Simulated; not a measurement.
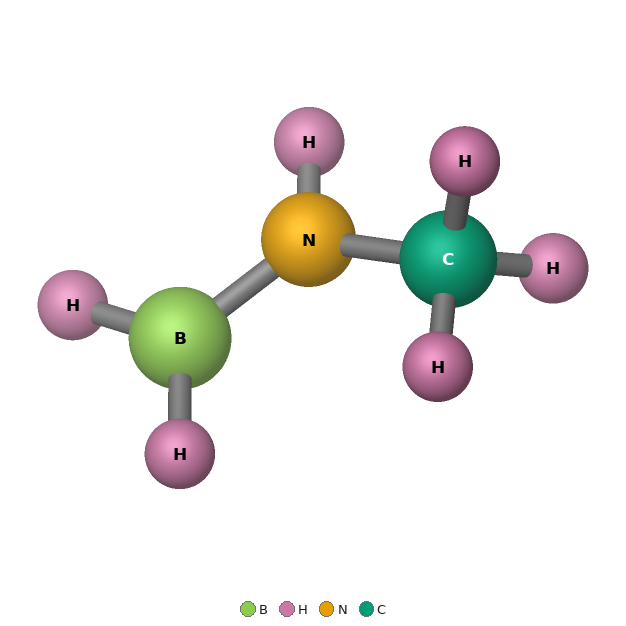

Rendered structure (ball-and-stick style). Every bond is drawn as one stick, whatever its order.

Which formula does it have?

CH₆BN, 9 atoms: 1 carbon, 6 hydrogen, 1 boron and 1 nitrogen.

How many bonds of each kind are drawn?

3 C–H, 2 B–H, 1 C–N, 1 B–N, 1 N–H. Sticks follow a distance rule.

More results for the same structure follow; atom numbers are the same in all pictures, views and colours differ. The computed structure is the end point of a PBE0-D4/def2-TZVP optimisation.

**Geometry**

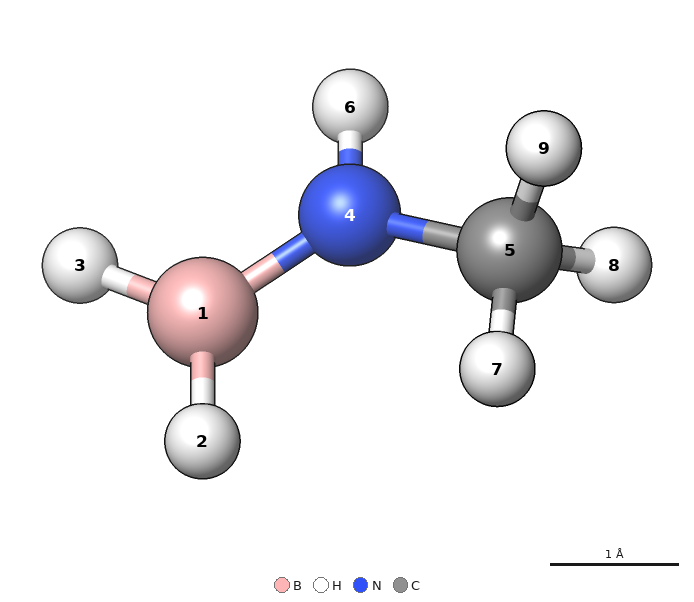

Atoms carry their numbers in the input.

Estimate the angles H2–B1–N4, H3–B1–N4, B1–N4–C5, B1–N4–H6, C5–N4–H6, N4–C5–H7, N4–C5–H8.

```json
{"angle": "H2–B1–N4", "degrees": "118.9"}
{"angle": "H3–B1–N4", "degrees": "118.8"}
{"angle": "B1–N4–C5", "degrees": "127.0"}
{"angle": "B1–N4–H6", "degrees": "119.2"}
{"angle": "C5–N4–H6", "degrees": "113.9"}
{"angle": "N4–C5–H7", "degrees": "109.0"}
{"angle": "N4–C5–H8", "degrees": "111.5"}
```

**Dipole moment**

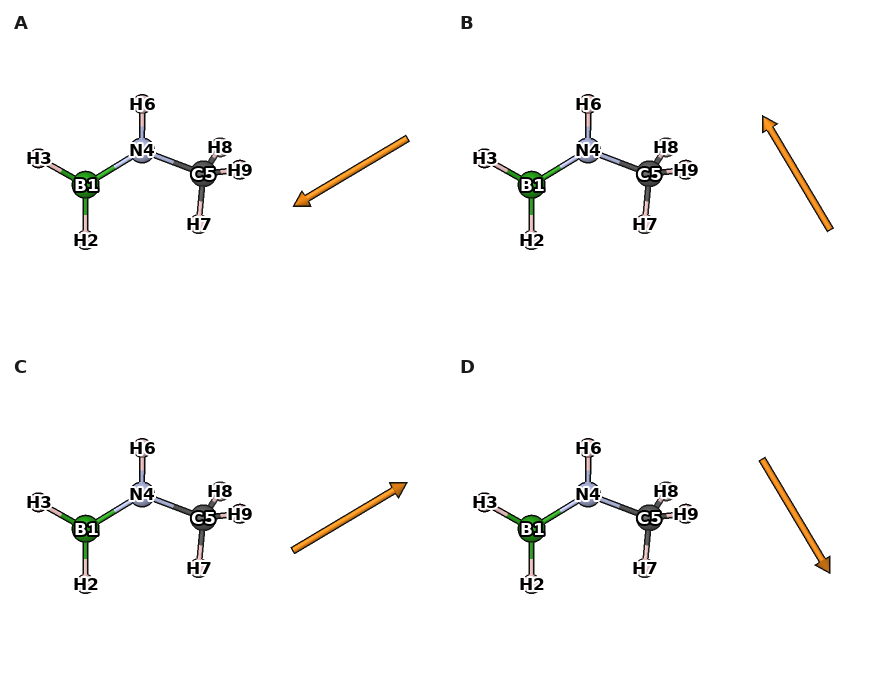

The same molecule four times, each with an arrow. Level of theory: RKS PBE0-D4/def2-TZVP.

Which arrow points along the dipole moment, from the negative to the positive end?

C. The dipole moment is 2.08 D; it points from the side of H2, H3 to the side of H8, H9 (the outermost atoms at the two ends).

**Electronic properties**

Level of theory: CCSD(T)/CBS estimate, frozen core: MP2 correlation extrapolated from def2-TZVPP and def2-QZVPP, CCSD(T) minus MP2 from the smaller set.

Give the T1 diagnostic at this level.

0.012.

**Vibrations**

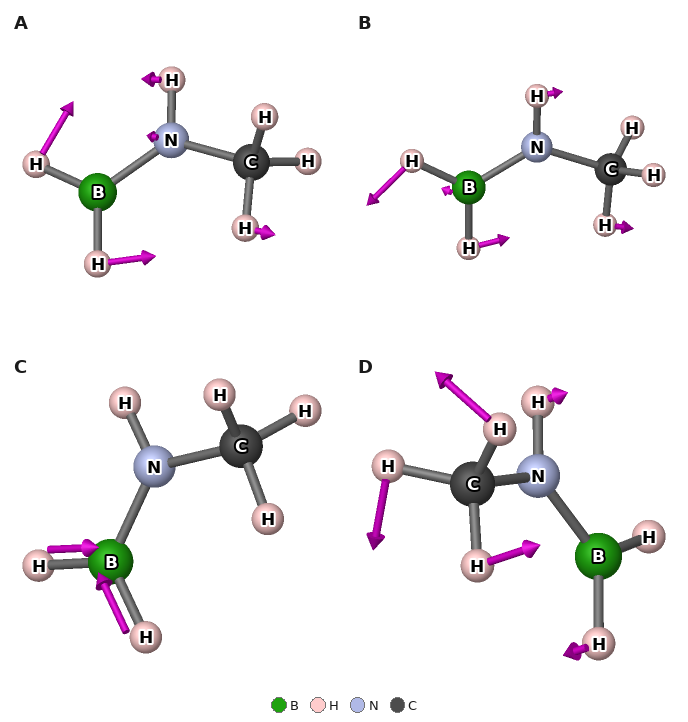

4 normal modes of one molecule or complex, as arrows. Harmonic vibrations computed with RKS PBE0-D4/def2-TZVP at a stationary point of the same level.

Match the panels to the wavenumbers 183 cm⁻¹, 898 cm⁻¹, 1203 cm⁻¹, 2567 cm⁻¹.

A: 1203 cm⁻¹
B: 898 cm⁻¹, H–B–N bending
C: 2567 cm⁻¹, in-phase stretching of 2 B–H bonds
D: 183 cm⁻¹, a torsion or out-of-plane motion in which bond lengths and bond angles hardly change

Wall times with 9 atoms in the input, where recorded: PBE0-D4/def2-TZVP relaxation, 5.5 s; PBE0-D4/def2-TZVP vibrational analysis, 31 s. They ran on 4 threads (processor not recorded). The times give a sense of scale, and aren't a controlled comparison. The program was a development build.
